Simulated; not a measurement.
## Electronic structure of C2H3AlFNO in real space

Input file:

```
crystal:
  periodic: [false, false, false]
  atoms:
    - {symbol: C, position_ang: [-0.270947, -1.460772, 0.848343]}
    - {symbol: Al, position_ang: [0.719399, -0.188313, -0.204136]}
    - {symbol: F, position_ang: [2.261489, -0.482857, -0.696537]}
    - {symbol: N, position_ang: [0.036347, 1.359075, -0.699860]}
    - {symbol: C, position_ang: [-0.390382, 2.417026, -1.056855]}
    - {symbol: O, position_ang: [-0.813462, 3.446640, -1.401002]}
    - {symbol: H, position_ang: [-0.570658, -1.020888, 1.803931]}
    - {symbol: H, position_ang: [-1.191200, -1.753586, 0.334726]}
    - {symbol: H, position_ang: [0.307912, -2.362724, 1.054292]}
basis:
  gaussian: {orbitals: def2-TZVPP}
hamiltonian: {xc: pbe0, dispersion: d4}
output: {orbitals: {seedname: orbitals}}
```

Command:

```sh
dft run in.yaml --threads 4 --pin off --events-out ev --progress --plain --max-ram 10444MiB
```

Geometry: PBE0-D4/def2-TZVP.

The calculation used RKS PBE0-D4/def2-TZVPP.

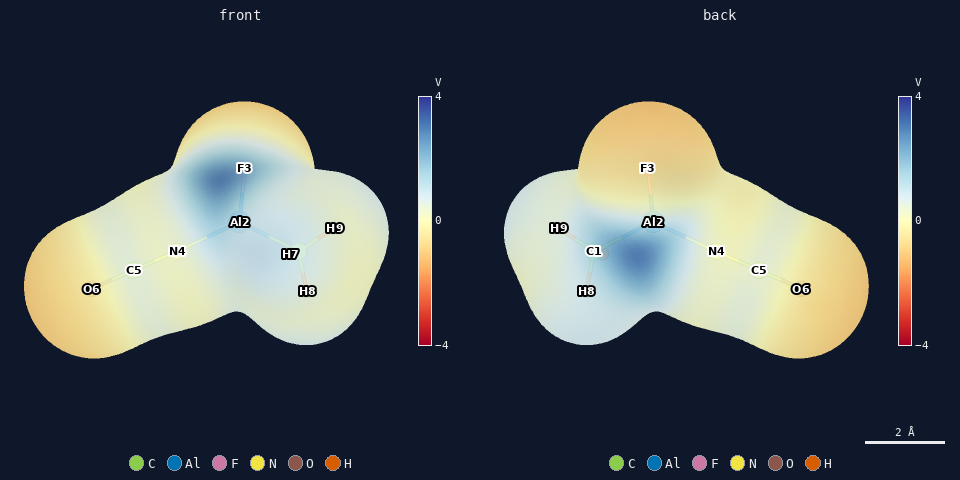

Figure 1. The molecular electrostatic potential painted on the density surface at 0.001 e/bohr³, seen from the front and from behind; the colour scale runs from red (negative) to blue (positive).

Which sites attract a positive test charge, and which a negative one?

A positive charge is drawn to the negative regions and a negative charge to the positive ones. The most negative region (about −1.1 V, or −25 kcal/mol for a unit charge) lies over F3, the most positive (about +3.0 V, or +69 kcal/mol for a unit charge) over Al2.

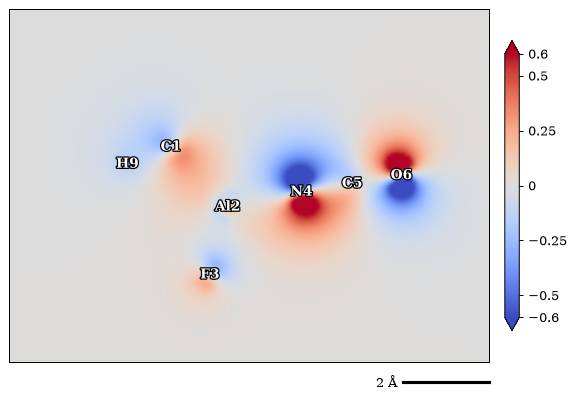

Figure 2. The HOMO on the plane of atoms F3, Al2 and N4 (values in Å⁻³ᐟ²; the overall sign is arbitrary).

What is the character of this orbital?

Its weight (Hirshfeld) is mainly on N4 (about 40 %), O6 (about 30 %), C5 (about 10 %) and C1 (about 5 %); largely a combination of lone pairs on N4 and O6. Its energy is −8.73 eV.

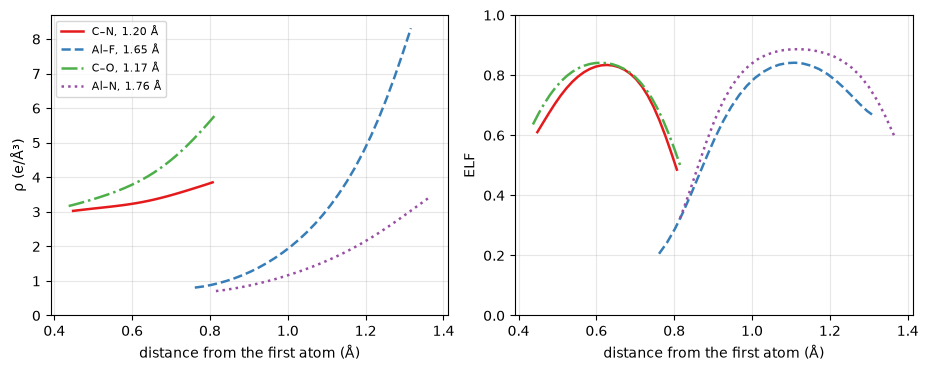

Figure 3. Electron density and ELF along straight lines between neighbouring atoms. The curves leave out the atomic cores.

What can be read from the curves?

C–N (1.20 Å): ρ is about 3.2 e/Å³ halfway; the ELF peaks at about 0.85 between the atoms (a multiple bond).
Al–F (1.65 Å): the density is about 0.94 e/Å³ at the midpoint; the ELF peaks at about 0.85 in the valence shell of F, 0.5 Å from its nucleus, and is about 0.35 at the midpoint.
C–O (1.17 Å): ρ at the midpoint is about 3.7 e/Å³; the ELF peaks at about 0.85 between the atoms; a multiple bond.
Al–N (1.76 Å): the density is about 0.82 e/Å³ at the midpoint; the ELF peaks at about 0.90 in the valence shell of N, 0.6 Å from its nucleus, and is about 0.55 at the midpoint.

Run time: the PBE0-D4/def2-TZVPP single point behind this (9 atoms in its input) needed 1.5 s (wall time) on 4 threads of Intel Xeon Platinum 8581C. The host was shared, and the program was a development build.
